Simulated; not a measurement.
## Run report: RbGdS$_{2}$, geometry relaxation (part 1 of 2)

System: RbGdS$_{2}$ (R-3m, 4 atoms in the cell).
Method: DFT, PBEsol, dispersion d3bj, plane waves, PAW, spin-polarised.

The structure was built on a prototype by a generator; it need not be a known phase.

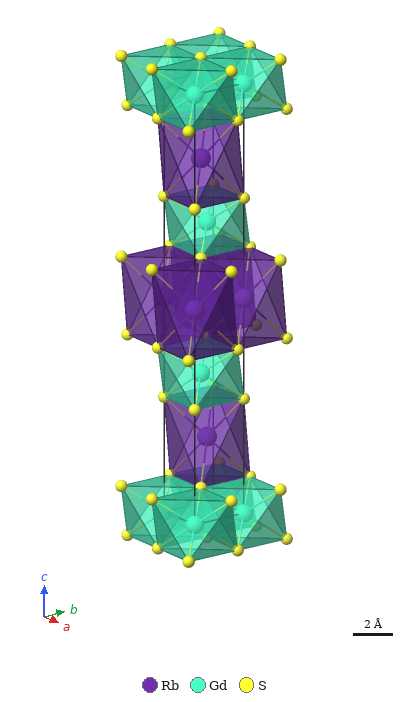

Figure 1. The input geometry (polyhedral view of the cell 3 times as large as that of the calculation, set on its symmetry axes, seen slightly off an axis; polyhedra are completed across the faces of the cell). An atom can appear more than once, as a periodic image.

Input:
```yaml
crystal:
  lattice:
    - [2.07763165, 1.19952119, 7.5425957]
    - [-2.07763165, 1.19952119, 7.5425957]
    - [0.0, -2.39904238, 7.5425957]
  atoms:
    - { symbol: Rb, position: [0.5, 0.5, 0.5] }
    - { symbol: Gd, position: [0.0, 0.0, 0.0], spin: 7.59 }
    - { symbol: S, position: [0.2667, 0.2667, 0.2667] }
    - { symbol: S, position: [0.7333, 0.7333, 0.7333] }
basis:
  ecutwfc: 420
kpoints:
  mp_grid: { grid: [3, 3, 3] }
hamiltonian:
  xc: pbesol
  dispersion: d3bj
scf:
  occupations: { method: gaussian, width: 0.02 }
  lower_state_search: "off"
output:
  forces: true
  eigenvalues: true
  stress: true
magnetization:
  spin_polarized: true
relax:
  adjacent_minimum: "off"
  f_tol: 0.005
  max_steps: 80
  cell: { stress_tol: 0.05 }
```

Machine: 8 threads of AMD EPYC (Zen 5), 32 GiB of memory available, shared host.

Launched with:
```bash
dft run input.yaml --threads 8 --pin off --max-ram 14336MiB --backend cpu --events-out ev --progress --plain --runs-dir out
```

The program's output:
```
The last accepted step is kept in [file] (removed where the run ends without a failure and the disk answers)
basis.fft_grid_basis auto: the FFT boxes are laid along the combinations [[1, 0, -1], [0, 1, -1], [0, 0, 1]] of the cell's own vectors, 4.155, 4.155 and 7.915 Å long. The dense box has 30×30×54 points. Along the cell's own vectors, as sized, it would have 54×54×54, 3.24 times as many. Of the 12 symmetry operations that the crystal satisfies within crystal.symmetry.tolerance (time reversal apart; of a slab, those that keep its plane) the dense box along the cell's own vectors carries 12, and the one as laid loses 8 of those. basis.fft_grid_basis: typed keeps the cell's own vectors: state it where this run's energies or levels are differenced outside the engine with another run's, or held beside a run that keeps those vectors.
Engine: dft, x86_64-unknown-linux-gnu
Pseudopotentials: kind: paw
Pseudopotential: Rb, paw, valence charge 9, recommended cutoff 420 eV (normal), Rb.paw
Pseudopotential: Gd, paw, valence charge 18, recommended cutoff 420 eV (normal), Gd.paw
Pseudopotential: S, paw, valence charge 6, recommended cutoff 420 eV (normal), S.paw
Functional definition: PBEsol
  exchange = pbesol_x
  correlation = pbesol_c
Crystal: 4 atoms, lattice volume = 112.784 Å³
Basis set: ecut = 420 eV, 2191 PW (Γ), FFT grids on a1−a3, a2−a3, a3, exchange–correlation on 60×60×108 points (8 copies of the dense FFT grid, shifted against one another)
Bands: 28, of which v1, the nominal top of the filled ones, is band 20 counted from 1 (19 counted from 0)
Symmetry: 12 space group operations
Space group: R-3m (ITA 166), of the structure as read, at distance tolerance 4.8e-5 Å
Magnetic group: BNS 166.97 (UNI 1327), of the structure as read, at distance tolerance 4.8e-5 Å
k-points: 6 of 27
Non-local potential: Rb, projectors of the file, l = 0: 3, l = 1: 2, l = 2: 2
Non-local potential: Gd, projectors of the file, l = 0: 3, l = 1: 2, l = 2: 2, l = 3: 3
Non-local potential: S, projectors of the file, l = 0: 2, l = 1: 2, l = 2: 2
PAW form: soft (Blöchl's): semilocal exchange-correlation on the pseudo side does not see the compensation charge
PAW frozen core: Rb, regenerated for the run's functional, and the local potential with it (the file was generated under x = pbe(κ = 0.804, μ = 0.2195149727645171), c = pbe(β = 0.06672455060314922))
PAW frozen core: Gd, regenerated for the run's functional, and the local potential with it (the file was generated under x = pbe(κ = 0.804, μ = 0.2195149727645171), c = pbe(β = 0.06672455060314922))
PAW frozen core: S, regenerated for the run's functional, and the local potential with it (the file was generated under x = pbe(κ = 0.804, μ = 0.2195149727645171), c = pbe(β = 0.06672455060314922))
PAW one-centre angular grid: Rb, 110 points (default); XC on 64 Gauss nodes
PAW one-centre angular grid: Gd, 590 points (default); XC on 64 Gauss nodes
PAW one-centre angular grid: S, 110 points (default); XC on 64 Gauss nodes
Initial density: superposition of atomic densities (chi_scale 0.1, normalization cell, long waves kept (reshape's long-wave potential 0.07 eV rms))
Starting moments: Σ|m| = 7.59 μB on 1 of 4 sites
Initial wavefunctions: pseudopotential atomic-orbital guess
Functional: x = pbesol(κ = 0.804, μ = 0.12345679012345678), c = pbesol(β = 0.046)
iter 1 solved again at ethr=2.51e-3 eV; its pass at ethr=3.10e-3 eV (dr2=9.77e-1 eV) is discarded
SCF iter   1: F=—  HF=-14220.508874 eV  |F-HF|=—  |Δ(HF+E_count)|=         —  Δρ=1.27e-1 (↑1.27e-1 ↓1.24e-1)  dr2=9.75e-1  dr2_m=1.62e1  M=7.000 μB ∫|m|=7.045 μB  β_m=1.00  ethr=2.51e-3  ⟨swp⟩=1.0  Hψ=1975  notcnv=0
preconditioner: auto → Resta (q_TF=auto, 2.286 Å⁻¹)  ε∞=5.7  [insulator: Δε(μ)=0.424 eV  Ē_g=9.107 eV  σ=0.020 eV  W_gap=1.00  n_scr=28 (ndim 8)  ℏωp=19.8 eV  f_vac=0.000  D(μ)=0.00/eV (n_scr^D=0)  ε∞_Penn≈5.7]
spin=Collinear: Resta preconditioning applied to the charge; magnetization (m = ρ↑ − ρ↓) channel mixes plain (no charge-response kernel on spin).
SCF iter   2: F=—  HF=-14218.302178 eV  |F-HF|=—  |Δ(HF+E_count)|=    2.21e0  Δρ=2.35e-2 (↑1.39e-2 ↓2.35e-2)  dr2=3.94e-1  dr2_m=2.76e-1  M=7.000 μB ∫|m|=7.033 μB  β_m=1.00  ethr=2.50e-3  ⟨swp⟩=3.3  Hψ=802  notcnv=0
SCF iter   3: F=—  HF=-14220.437379 eV  |F-HF|=—  |Δ(HF+E_count)|=    2.14e0  Δρ=7.03e-3 (↑7.03e-3 ↓6.62e-3)  dr2=2.03e-1  dr2_m=8.22e-4  M=7.000 μB ∫|m|=7.008 μB  β_m=1.00  ethr=1.01e-3  ⟨swp⟩=2.1  Hψ=657  notcnv=0  defer=8
SCF iter   4: F=—  HF=-14222.008476 eV  |F-HF|=—  |Δ(HF+E_count)|=    1.57e0  Δρ=2.57e-3 (↑1.79e-3 ↓2.57e-3)  dr2=2.65e-2  dr2_m=8.82e-4  M=7.000 μB ∫|m|=7.015 μB  β_m=1.00  ethr=5.21e-4  ⟨swp⟩=2.7  Hψ=678  notcnv=0  defer=8
SCF iter   5: F=—  HF=-14222.717773 eV  |F-HF|=—  |Δ(HF+E_count)|=   7.09e-1  Δρ=1.48e-3 (↑1.48e-3 ↓1.40e-3)  dr2=1.13e-2  dr2_m=1.26e-4  M=7.000 μB ∫|m|=7.020 μB  β_m=1.00  ethr=6.78e-5  ⟨swp⟩=2.7  Hψ=723  notcnv=0  defer=8
SCF iter   6: F=—  HF=-14223.080870 eV  |F-HF|=—  |Δ(HF+E_count)|=   3.63e-1  Δρ=6.47e-4 (↑6.47e-4 ↓6.13e-4)  dr2=1.21e-3  dr2_m=2.66e-4  M=7.000 μB ∫|m|=7.020 μB  β_m=0.30  ethr=2.90e-5  ⟨swp⟩=3.2  Hψ=748  notcnv=0  defer=8
Mixer restart at iter 6: flushing history
spin-set hold released at iteration 6 (site moments contracting): the magnetisation degrees of freedom join the quasi-Newton model from the next iteration; the mixer history was flushed
SCF iter   7: F=—  HF=-14223.258162 eV  |F-HF|=—  |Δ(HF+E_count)|=   1.77e-1  Δρ=5.84e-4 (↑4.46e-4 ↓5.84e-4)  dr2=4.12e-4  dr2_m=2.16e-4  M=7.000 μB ∫|m|=7.020 μB  β_m=0.65  ethr=3.11e-6  ⟨swp⟩=2.1  Hψ=689  notcnv=0  defer=8
SCF iter   8: F=—  HF=-14223.437245 eV  |F-HF|=—  |Δ(HF+E_count)|=   1.79e-1  Δρ=7.62e-4 (↑7.62e-4 ↓7.22e-4)  dr2=2.52e-3  dr2_m=6.01e-5  M=7.000 μB ∫|m|=7.028 μB  β_m=0.59  ethr=1.06e-6  ⟨swp⟩=3.0  Hψ=810  notcnv=0  defer=8
SCF iter   9: F=—  HF=-14223.436673 eV  |F-HF|=—  |Δ(HF+E_count)|=   5.72e-4  Δρ=3.32e-4 (↑9.49e-5 ↓3.32e-4)  dr2=1.74e-4  dr2_m=2.84e-5  M=7.000 μB ∫|m|=7.023 μB  β_m=0.56  ethr=1.06e-6  ⟨swp⟩=2.8  Hψ=724  notcnv=0  defer=8
SCF iter  10: F=—  HF=-14223.436555 eV  |F-HF|=—  |Δ(HF+E_count)|=   1.17e-4  Δρ=1.28e-4 (↑5.39e-5 ↓1.28e-4)  dr2=1.74e-5  dr2_m=6.44e-6  M=7.000 μB ∫|m|=7.024 μB  β_m=0.78  ethr=4.47e-7  ⟨swp⟩=2.3  Hψ=547  notcnv=0  defer=8
SCF iter  11: F=—  HF=-14223.436549 eV  |F-HF|=—  |Δ(HF+E_count)|=   6.43e-6  Δρ=4.17e-5 (↑1.86e-5 ↓4.17e-5)  dr2=3.59e-6  dr2_m=5.80e-7  M=7.000 μB ∫|m|=7.024 μB  β_m=0.89  ethr=4.47e-8  ⟨swp⟩=2.0  Hψ=526  notcnv=0  defer=8
SCF iter  12: F=—  HF=-14223.436551 eV  |F-HF|=—  |Δ(HF+E_count)|=   1.73e-6  Δρ=8.56e-6 (↑7.09e-6 ↓8.56e-6)  dr2=3.61e-7  dr2_m=2.97e-9  M=7.000 μB ∫|m|=7.025 μB  β_m=0.80  ethr=9.19e-9  ⟨swp⟩=2.2  Hψ=487  notcnv=0  defer=8
iter 13 did not close the SCF: its close was put off until two iterations running show no level that it waits for move by more than its bar (scf_convergence_deferred on its scf_iter line)
SCF iter  13: F=-14223.436551 eV  HF=-14223.436551 eV  |F-HF|=3.79e-8  |Δ(HF+E_count)|=   1.20e-7  Δρ=2.82e-6 (↑1.88e-6 ↓2.82e-6)  dr2=3.49e-8  dr2_m=2.05e-9  M=7.000 μB ∫|m|=7.025 μB  β_m=0.90  ethr=2.56e-10  ⟨swp⟩=10.8  Hψ=1564  notcnv=0
iter 14 did not close the SCF: its close was put off until two iterations running show no level that it waits for move by more than its bar (scf_convergence_deferred on its scf_iter line)
SCF iter  14: F=-14223.436551 eV  HF=-14223.436551 eV  |F-HF|=1.42e-9  |Δ(HF+E_count)|=   4.47e-8  Δρ=8.74e-7 (↑5.69e-7 ↓8.74e-7)  dr2=4.25e-9  dr2_m=1.28e-10  M=7.000 μB ∫|m|=7.025 μB  β_m=0.95  ethr=8.94e-11  ⟨swp⟩=1.4  Hψ=958  notcnv=0
SCF iter  15: F=-14223.436551 eV  HF=-14223.436551 eV  |F-HF|=2.36e-11  |Δ(HF+E_count)|=   2.91e-9  Δρ=2.18e-7 (↑1.13e-7 ↓2.18e-7)  dr2=1.65e-10  dr2_m=6.49e-12  M=7.000 μB ∫|m|=7.025 μB  ethr=1.09e-11  ⟨swp⟩=1.8  Hψ=905  notcnv=0
SCF 1 converged in 15 iterations: F = -14223.436551 eV  dr2 = 1.65e-10
  greatest PAW one-centre occupation: 0.998 electrons in one spin orbital (limit 2), on the Gd atom at site 1 (counted from 0), in its partial waves of l = 0
relax step   1: F+E_penalty+E_count = -14223.43655097 eV  Δ(F+E_penalty+E_count) = +0.000e0 eV  max|allowed force component| = 5.013e-1 eV/Å  Δτ_max = 0.0000 Å  P = -4.302 GPa  Ω = 112.784 Å³  (15 SCF iters, dr2 threshold 1.00e-7 eV, accepted)
Crystal: 4 atoms, lattice volume = 101.030 Å³
Basis set: ecut = 420 eV, 1987 PW (Γ), FFT grids on a1−a3, a2−a3, a3, exchange–correlation on 60×60×108 points (8 copies of the dense FFT grid, shifted against one another)
Initial density: handed on by an earlier stage of this run
Starting moments: Σ|m| = 7.59 μB on 1 of 4 sites; this step starts from the density that it was given
Initial wavefunctions: those handed on with the density
iter 1 solved again at ethr=1.57e-4 eV; its pass at ethr=3.10e-3 eV (dr2=6.13e-2 eV) is discarded
SCF iter   1: F=—  HF=-14223.434366 eV  |F-HF|=—  |Δ(HF+E_count)|=         —  Δρ=1.13e-2 (↑9.05e-3 ↓1.13e-2)  dr2=6.45e-2  dr2_m=9.04e-2  M=7.000 μB ∫|m|=7.037 μB  β_m=0.30  ethr=1.57e-4  ⟨swp⟩=1.8  Hψ=1922  notcnv=0
preconditioner: auto → Resta (q_TF=auto, 2.328 Å⁻¹)  ε∞=4.8  [insulator: Δε(μ)=1.967 eV  Ē_g=11.268 eV  σ=0.020 eV  W_gap=1.00  n_scr=28 (ndim 8)  ℏωp=21.9 eV  f_vac=0.023  D(μ)=0.00/eV (n_scr^D=0)  ε∞_Penn≈4.8]
spin=Collinear: Resta preconditioning applied to the charge; magnetization (m = ρ↑ − ρ↓) channel mixes plain (no charge-response kernel on spin).
SCF iter   2: F=—  HF=-14223.447057 eV  |F-HF|=—  |Δ(HF+E_count)|=   1.27e-2  Δρ=8.22e-3 (↑6.81e-3 ↓8.22e-3)  dr2=2.99e-2  dr2_m=4.98e-2  M=7.000 μB ∫|m|=7.033 μB  β_m=0.65  ethr=1.57e-4  ⟨swp⟩=2.2  Hψ=433  notcnv=0
SCF iter   3: F=—  HF=-14223.466626 eV  |F-HF|=—  |Δ(HF+E_count)|=   1.96e-2  Δρ=9.49e-4 (↑3.46e-4 ↓9.49e-4)  dr2=1.09e-3  dr2_m=2.29e-4  M=7.000 μB ∫|m|=7.026 μB  β_m=0.65  ethr=7.68e-5  ⟨swp⟩=3.4  Hψ=754  notcnv=0
SCF iter   4: F=—  HF=-14223.466666 eV  |F-HF|=—  |Δ(HF+E_count)|=   4.07e-5  Δρ=4.40e-4 (↑4.40e-4 ↓3.45e-4)  dr2=5.56e-4  dr2_m=2.76e-5  M=7.000 μB ∫|m|=7.022 μB  β_m=0.57  ethr=2.78e-6  ⟨swp⟩=2.3  Hψ=679  notcnv=0
SCF iter   5: F=—  HF=-14223.466538 eV  |F-HF|=—  |Δ(HF+E_count)|=   1.29e-4  Δρ=2.13e-4 (↑2.13e-4 ↓1.37e-4)  dr2=1.11e-4  dr2_m=7.27e-6  M=7.000 μB ∫|m|=7.022 μB  β_m=0.77  ethr=1.43e-6  ⟨swp⟩=2.0  Hψ=464  notcnv=0
SCF iter   6: F=—  HF=-14223.466534 eV  |F-HF|=—  |Δ(HF+E_count)|=   4.06e-6  Δρ=5.02e-5 (↑5.02e-5 ↓4.51e-5)  dr2=9.97e-6  dr2_m=3.43e-7  M=7.000 μB ∫|m|=7.022 μB  β_m=0.89  ethr=2.86e-7  ⟨swp⟩=2.0  Hψ=563  notcnv=0
iter 7 did not close the SCF: its close was put off until two iterations running show no level that it waits for move by more than its bar (scf_convergence_deferred on its scf_iter line)
SCF iter   7: F=-14223.466537 eV  HF=-14223.466537 eV  |F-HF|=2.89e-7  |Δ(HF+E_count)|=   3.29e-6  Δρ=6.42e-6 (↑6.36e-6 ↓6.42e-6)  dr2=3.52e-7  dr2_m=2.10e-9  M=7.000 μB ∫|m|=7.022 μB  β_m=0.94  ethr=1.03e-9  ⟨swp⟩=7.0  Hψ=1799  notcnv=0
iter 8 did not close the SCF: its close was put off until two iterations running show no level that it waits for move by more than its bar (scf_convergence_deferred on its scf_iter line)
SCF iter   8: F=-14223.466537 eV  HF=-14223.466537 eV  |F-HF|=8.44e-9  |Δ(HF+E_count)|=   4.14e-7  Δρ=1.61e-6 (↑1.61e-6 ↓1.47e-6)  dr2=1.65e-8  dr2_m=2.03e-10  M=7.000 μB ∫|m|=7.022 μB  β_m=0.97  ethr=9.02e-10  ⟨swp⟩=2.7  Hψ=1184  notcnv=0
SCF iter   9: F=-14223.466537 eV  HF=-14223.466537 eV  |F-HF|=5.64e-10  |Δ(HF+E_count)|=   1.29e-8  Δρ=4.19e-7 (↑4.19e-7 ↓3.91e-7)  dr2=1.35e-9  dr2_m=1.34e-11  M=7.000 μB ∫|m|=7.022 μB  ethr=4.23e-11  ⟨swp⟩=1.8  Hψ=953  notcnv=0
SCF 2 converged in 9 iterations: F = -14223.466537 eV  dr2 = 1.35e-9
  greatest PAW one-centre occupation: 0.999 electrons in one spin orbital (limit 2), on the Gd atom at site 1 (counted from 0), in its partial waves of l = 0
relax step   2: F+E_penalty+E_count = -14223.46653740 eV  Δ(F+E_penalty+E_count) = -2.999e-2 eV  max|allowed force component| = 9.547e-1 eV/Å  Δτ_max = 0.1107 Å  P = +3.381 GPa  Ω = 101.030 Å³  energy of the carried Pulay correction = +7.802e-4 eV  (9 SCF iters, dr2 threshold 4.00e-7 eV, accepted)
Crystal: 4 atoms, lattice volume = 103.327 Å³
Basis set: ecut = 420 eV, 2011 PW (Γ), FFT grids on a1−a3, a2−a3, a3, exchange–correlation on 60×60×108 points (8 copies of the dense FFT grid, shifted against one another)
iter 1 solved again at ethr=6.93e-5 eV; its pass at ethr=3.10e-3 eV (dr2=2.70e-2 eV) is discarded
SCF iter   1: F=—  HF=-14223.577770 eV  |F-HF|=—  |Δ(HF+E_count)|=         —  Δρ=2.21e-3 (↑2.13e-3 ↓2.21e-3)  dr2=2.67e-2  dr2_m=2.55e-3  M=7.000 μB ∫|m|=7.026 μB  β_m=0.30  ethr=6.93e-5  ⟨swp⟩=2.1  Hψ=2000  notcnv=0
preconditioner: auto → Resta (q_TF=auto, 2.319 Å⁻¹)  ε∞=4.7  [insulator: Δε(μ)=1.903 eV  Ē_g=11.178 eV  σ=0.020 eV  W_gap=1.00  n_scr=28 (ndim 8)  ℏωp=21.6 eV  f_vac=0.027  D(μ)=0.00/eV (n_scr^D=0)  ε∞_Penn≈4.7]
spin=Collinear: Resta preconditioning applied to the charge; magnetization (m = ρ↑ − ρ↓) channel mixes plain (no charge-response kernel on spin).
SCF iter   2: F=—  HF=-14223.575402 eV  |F-HF|=—  |Δ(HF+E_count)|=   2.37e-3  Δρ=1.77e-3 (↑1.48e-3 ↓1.77e-3)  dr2=1.11e-2  dr2_m=1.51e-3  M=7.000 μB ∫|m|=7.025 μB  β_m=0.59  ethr=6.85e-5  ⟨swp⟩=2.9  Hψ=466  notcnv=0
SCF iter   3: F=—  HF=-14223.574253 eV  |F-HF|=—  |Δ(HF+E_count)|=   1.15e-3  Δρ=5.92e-4 (↑5.92e-4 ↓3.40e-4)  dr2=1.07e-3  dr2_m=7.96e-5  M=7.000 μB ∫|m|=7.028 μB  β_m=0.52  ethr=2.83e-5  ⟨swp⟩=3.3  Hψ=653  notcnv=0
SCF iter   4: F=—  HF=-14223.573966 eV  |F-HF|=—  |Δ(HF+E_count)|=   2.87e-4  Δρ=2.52e-4 (↑1.57e-4 ↓2.52e-4)  dr2=1.06e-4  dr2_m=1.99e-5  M=7.000 μB ∫|m|=7.026 μB  β_m=0.65  ethr=2.74e-6  ⟨swp⟩=2.1  Hψ=582  notcnv=0
SCF iter   5: F=—  HF=-14223.573975 eV  |F-HF|=—  |Δ(HF+E_count)|=   9.55e-6  Δρ=4.01e-5 (↑4.01e-5 ↓3.70e-5)  dr2=7.77e-6  dr2_m=1.63e-7  M=7.000 μB ∫|m|=7.027 μB  β_m=0.76  ethr=2.73e-7  ⟨swp⟩=2.0  Hψ=510  notcnv=0
SCF iter   6: F=—  HF=-14223.573979 eV  |F-HF|=—  |Δ(HF+E_count)|=   3.21e-6  Δρ=1.21e-5 (↑1.21e-5 ↓1.21e-5)  dr2=6.56e-7  dr2_m=3.18e-8  M=7.000 μB ∫|m|=7.027 μB  β_m=0.88  ethr=1.99e-8  ⟨swp⟩=2.4  Hψ=489  notcnv=0
SCF iter   7: F=-14223.573980 eV  HF=-14223.573980 eV  |F-HF|=4.06e-8  |Δ(HF+E_count)|=   8.19e-7  Δρ=2.38e-6 (↑2.38e-6 ↓2.38e-6)  dr2=5.17e-8  dr2_m=1.00e-10  M=7.000 μB ∫|m|=7.027 μB  ethr=1.03e-9  ⟨swp⟩=6.3  Hψ=1430  notcnv=0
SCF 3 converged in 7 iterations: F = -14223.573980 eV  dr2 = 5.17e-8
relax step   3: F+E_penalty+E_count = -14223.57397954 eV  Δ(F+E_penalty+E_count) = -1.074e-1 eV  max|allowed force component| = 1.941e-1 eV/Å  Δτ_max = 0.1168 Å  P = -0.033 GPa  Ω = 103.327 Å³  energy of the carried Pulay correction = +6.210e-4 eV  (7 SCF iters, dr2 threshold 4.00e-7 eV, accepted)
Crystal: 4 atoms, lattice volume = 103.988 Å³
Basis set: ecut = 420 eV, 2017 PW (Γ), FFT grids on a1−a3, a2−a3, a3, exchange–correlation on 60×60×108 points (8 copies of the dense FFT grid, shifted against one another)
iter 1 solved again at ethr=1.68e-6 eV; its pass at ethr=3.10e-3 eV (dr2=6.54e-4 eV) is discarded
```

Run time: the run behind this (4 atoms in its input) took 2.2 s of wall time on 8 threads of AMD EPYC 9R45 (Zen 5). The machine was shared, so the time is rough. The program was a development build.
